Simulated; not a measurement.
**CuAgF: lattice vibrations and screening**

This session takes CuAgF and sets out to find the equilibrium cell, compute its response, tighten the relaxation for response calculations and get the zone-centre modes.

Program: an electronic-structure code. Level of theory: DFT PBE+D3(BJ), scalar-relativistic, plane waves, PAW. These are calculated values, not measurements.

1 further run of the same task is left out (set aside as unsound or not needed).

## Step 1: Starting point

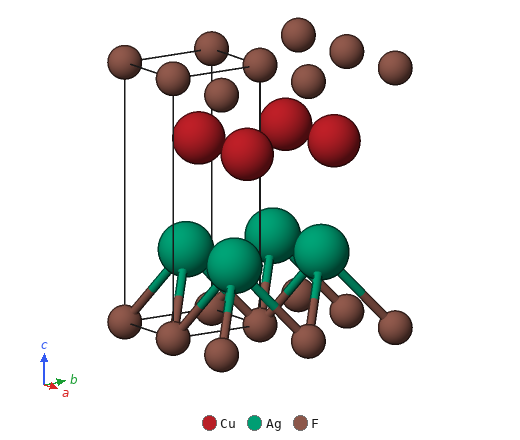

Start, viewed slightly off an axis; copper red, silver teal, fluorine brown. 2×2×1 cells are drawn. Atoms on the faces are drawn again on the opposite ones.

Coordinates:

```
Cu Ag F
1.0
     2.88464    0.00000    0.00000
    -1.44232    2.49817    0.00000
     0.00000    0.00000    5.51089
Cu Ag F
1 1 1
Direct
  0.33333 0.66667 0.69510
  0.66667 0.33333 0.30490
  0.00000 0.00000 0.00000
```

The cell was made up by rule, so the compound may not exist in this form.

## Step 2: Probe: one point at the start

Contents of input.yaml:

```yaml
crystal:
  lattice:
    - [2.8846429981, 0.0, 0.0]
    - [-1.4423214991, 2.4981741172, 0.0]
    - [0.0, 0.0, 5.5108886228]
  atoms:
    - { symbol: Cu, position: [0.3333333333, 0.6666666667, 0.6951] }
    - { symbol: Ag, position: [0.6666666667, 0.3333333333, 0.3049] }
    - { symbol: F, position: [0.0, 0.0, 0.0] }
basis:
  ecutwfc: 420
kpoints:
  mp_grid: { grid: [6, 6, 4] }
hamiltonian:
  xc: pbe
  dispersion: d3bj
scf:
  occupations: { method: gaussian, width: 0.1 }
output:
  forces: true
  stress: true
  eigenvalues: true
```

The run is started by

```console
$ dft run input.yaml --threads 1 --pin off --max-ram 3072MiB --backend cpu --events-out ev --progress --plain --runs-dir out
```

What it wrote, shortened:

```text
[...]
SCF converged after 7 iterations
Free energy (F): -15024.078046 eV
[...]
E sigma→0 (E₀):  -15024.075983 eV
Entropy (-TS):   -0.004127 eV (-1.376 meV/atom)
Fermi energy:    13.028495 eV
[...]
--- Forces (eV/Å), atoms counted from 1 ---
  atom   1  Cu    -0.00000000    -0.00000000    -0.08504611
  atom   2  Ag     0.00000000     0.00000000     1.38287720
  atom   3  F     -0.00000000     0.00000000    -1.29801889
[...]
--- Stress (GPa, compression-positive) ---
       -1.835561      -0.000000      -0.000000
       -0.000000      -1.835561       0.000000
       -0.000000       0.000000      -0.990585
  P = ⅓ Tr σ = -1.5539 GPa (-15.539 kbar)
--- Band table (eV; the first three rows and the last of 24) ---
  k-point 0: bands = ["-98.4125", "-78.3287", "-55.8316", "-55.8316", "-55.7691", "-41.7868", "-41.7868", "-41.7820", "-10.5951", "6.0599", "7.0605", "8.3731", "8.3731", "8.6159", "9.3775", "9.3775", "10.0797", "10.0797", "10.9501", "11.3660", "11.3660", "11.9549", "11.9549", "16.4107", [...]
[...]
```

It took 2.6 s on 1 thread of Arm Neoverse V2, shared host; peak memory 0.32 GiB.

Read-out: pressure -1.6 GPa, largest force 1.38 eV/Å, gap on this mesh none (metal). With stress or forces this large, a rough relaxation on a coarse mesh goes ahead of the careful one.

[end of part 1 of 3]
